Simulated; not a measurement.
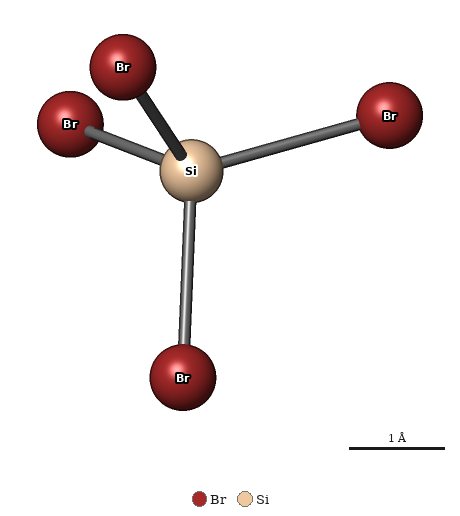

Fig. 1: The structure as given in the input (ball-and-stick view, seen at a tilt).

## SiBr4 (charge +1): single-point calculation

The run: single-point calculation of SiBr4, charge +1, multiplicity 2. Method and program: HF/STO-3G, UHF.

The run did not end well. The geometry was optimised with HF/STO-3G.

**Input file**
```yaml
crystal:
  periodic: [false, false, false]
  atoms:
    - {symbol: Br, position_ang: [-1.206842, 0.111094, 1.846284]}
    - {symbol: Si, position_ang: [0.000005, -0.000005, -0.000031]}
    - {symbol: Br, position_ang: [1.850885, -1.137445, 0.397699]}
    - {symbol: Br, position_ang: [-1.162852, -1.015045, -1.579647]}
    - {symbol: Br, position_ang: [0.518793, 2.041392, -0.664315]}
basis:
  gaussian:
    orbitals: STO-3G
magnetization:
  spin_polarized: true
  initial_magnetization: 1
hamiltonian:
  xc: hf
total_charge: 1
```

Machine: 1 thread of Arm Neoverse V1, 24 GiB of memory available, shared host.

Launched with:
```bash
dft run input.yaml --threads 1 --pin off --max-ram 3480MiB --events-out events.jsonl --progress --plain --runs-dir runs
```

**The program's output**
```
Functional definition: HF
  name "HF"
  exchange = exact_x
  correlation = 0
817 factors; integrals over basis functions are off by at most 1.3e-5 eV
mean field evaluation 1: about -284739.1342 eV, gradient 2.1e1 eV
mean field evaluation 2: about -284739.1607 eV, gradient 2.1e1 eV
mean field evaluation 4: about -284743.3477 eV, gradient 7.9e-1 eV
mean field evaluation 8: about -284743.3376 eV, gradient 3.8e-1 eV
mean field evaluation 16: about -284744.1558 eV, gradient 2.2e-2 eV
mean field evaluation 32: about -284744.1558 eV, gradient 8.2e-3 eV
mean field evaluation 64: about -284744.1559 eV, gradient 1.2e-3 eV
mean field evaluation 96: about -284743.4585 eV, gradient 6.4e-1 eV
mean field evaluation 128: about -284743.4500 eV, gradient 2.2e-1 eV
mean field evaluation 160: about -284743.0270 eV, gradient 9.4e-1 eV
mean field evaluation 192: about -284743.4682 eV, gradient 2.7e-1 eV
mean field evaluation 224: about -284744.1559 eV, gradient 1.9e-4 eV
mean field evaluation 256: about -284744.1559 eV, gradient 1.9e-4 eV
mean field evaluation 288: about -284743.8985 eV, gradient 7.6e-1 eV
mean field evaluation 320: about -284744.1325 eV, gradient 8.1e-1 eV
mean field evaluation 352: about -284744.1560 eV, gradient 4.2e-4 eV
```

**What the run reported**

| quantity | value |
| --- | --- |
| outcome | stopped at the time limit |
| wall time | 98 s |
| peak memory | 0.73 GiB |

**Diagnosis**

The run was cut off by its time limit, so the output is incomplete.
